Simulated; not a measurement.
## Strength of the Se–Si bond: C3H10SeSi → C2H5Se + SiH2(CH3)

Species: C3H10SeSi `CC[Se][SiH2]C`, singlet; C2H5Se `CC[Se]`, doublet; SiH2(CH3), doublet. 

Shapes, held fixed at every level: PBE0-D4/def2-TZVP. Flexible molecules stand in one conformer, not always the lowest. Programs: an electronic-structure code. Electronic energies: no zero-point or thermal term.

```tsv
level	kind	ΔE (kJ/mol)	less CCSD(T)/def2-TZVPP
HF/def2-TZVPP	Hartree–Fock	+228.7	-106.2
r2SCAN-D4/def2-TZVPP	meta-GGA	+326.5	-8.4
B3LYP-D4/def2-TZVPP	global hybrid	+325.5	-9.4
PBE0-D4/def2-TZVPP	global hybrid	+333.6	-1.3
wB97M-V/def2-TZVPP	range-separated hybrid	+340.3	+5.4
B2PLYP/def2-TZVPP	double hybrid	+323.0	-11.9
MP2/def2-TZVPP	perturbation theory	+351.8	+16.9
CCSD(T)/def2-TZVPP	coupled cluster or CI	+334.9	0.0
```

The highest level, CCSD(T)/def2-TZVPP, gives ΔE = +334.9 kJ/mol; the levels span +228.7 to +351.8. The column of differences is taken from that level and isn't an error. Hartree–Fock misses the correlation of the pair that is broken and comes out low. No measured value is set beside it here. Open shells run unrestricted unless RO is named. Relativity is left out for Se unless named. Correlated rows may include outer-core shells of Se, which these sets cover unevenly.

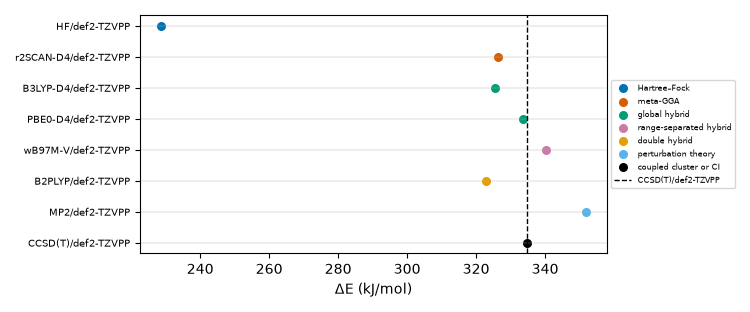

The values of the table, level by level.

Cost: 20 timed runs behind this (inputs of 7 to 15 atoms) took 3.4 s to 2.3 min of wall time each (median 13 s), on 2 to 4 threads of AMD EPYC 7R13 or Arm Neoverse V2 (where recorded), plus one NVIDIA H100 GPU for 6 of the runs. Some hosts and some GPUs were shared, so the times are rough. The program was a development build.
